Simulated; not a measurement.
# Bands of CF along high-symmetry lines

A single layer of CF with a hexagonal cell, 3.2 Å from its lowest to its highest nuclei, with a = 2.599 Å in the plane. The plot shows bands computed with PBE (a plane-wave cutoff of 420 eV and 9 × 9 × 1 k-points). Dots are the computed points. Zero is the top of the valence band.

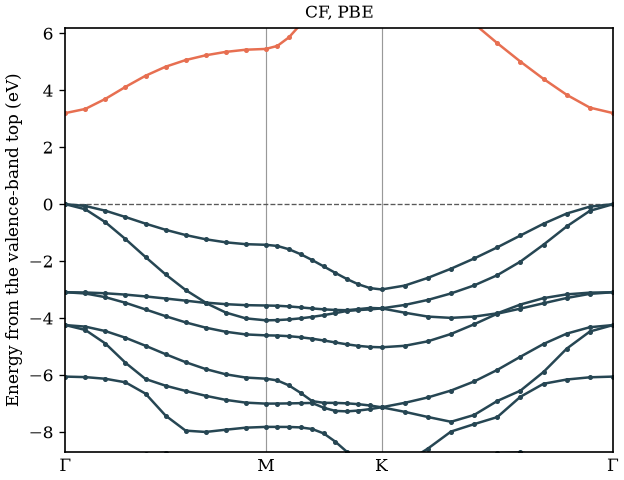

**Where on the path is the highest filled state?** At Γ.

**Where is the bottom of the conduction band?** At Γ.

**Is the gap on this path direct, and how large is it?** Direct, 3.20 eV.

Gaps from PBE tend to fall short of measured ones, often by a third or more.

The run (SCF and bands, PBE, CF, 4 atoms, k-mesh 9×9×1, cutoff 420 eV) took 1.7 s on 4 threads of Arm Neoverse V1, shared host.
